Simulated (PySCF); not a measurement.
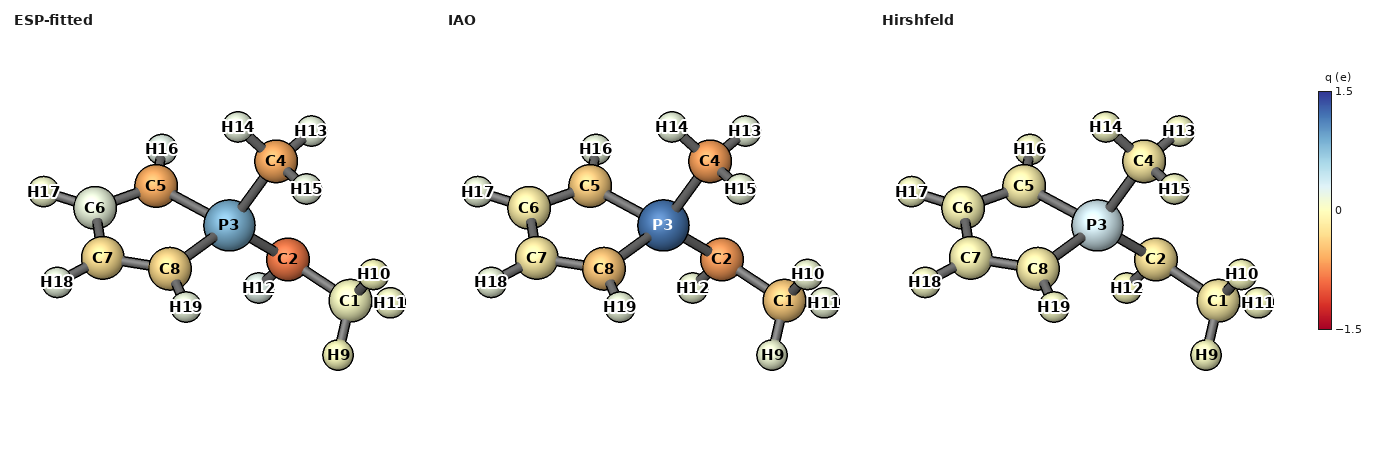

Atomic charges of one calculation by 3 schemes, on one colour scale. The computed structure is the end point of a GFN2-xTB optimisation. No frequency run is at hand to confirm it as a minimum. Level of theory: PBE0/pcSseg-1 (PySCF 2.14.0).

On which atom do the schemes disagree most?

On P3 (from 0.35 to 1.16 e).

List the charges (e), one line for each set of equivalent atoms.

| atom | ESP-fitted | IAO | Hirshfeld |
| --- | --- | --- | --- |
| C1 | 0.03 | −0.41 | −0.14 |
| C2 | −0.82 | −0.67 | −0.23 |
| P3 | 0.85 | 1.16 | 0.35 |
| C4 | −0.60 | −0.65 | −0.16 |
| C5 | −0.59 | −0.40 | −0.10 |
| C6 | 0.17 | −0.13 | −0.04 |
| C7 | −0.29 | −0.15 | −0.05 |
| C8 | −0.32 | −0.44 | −0.11 |
| H9 | 0.01 | 0.12 | 0.02 |
| H10 | 0.02 | 0.13 | 0.03 |
| H11 | 0.07 | 0.15 | 0.04 |
| H12 | 0.24 | 0.14 | 0.01 |
| H13 | 0.18 | 0.17 | 0.05 |
| H14 | 0.18 | 0.17 | 0.05 |
| H15 | 0.19 | 0.16 | 0.05 |
| H16 | 0.23 | 0.17 | 0.06 |
| H17 | 0.09 | 0.16 | 0.06 |
| H18 | 0.18 | 0.15 | 0.05 |
| H19 | 0.17 | 0.16 | 0.05 |

The geometry is semi-empirical. Around P such bond lengths and angles can be off by a tenth of an ångström or more and by several degrees, and values that hang on the shape move with them.

The PBE0/pcSseg-1 NMR shielding run behind this (19 atoms in its input) took 36 s on one thread of Arm Neoverse V1, with a peak memory of 0.86 GiB. The host was shared, so the time is rough.
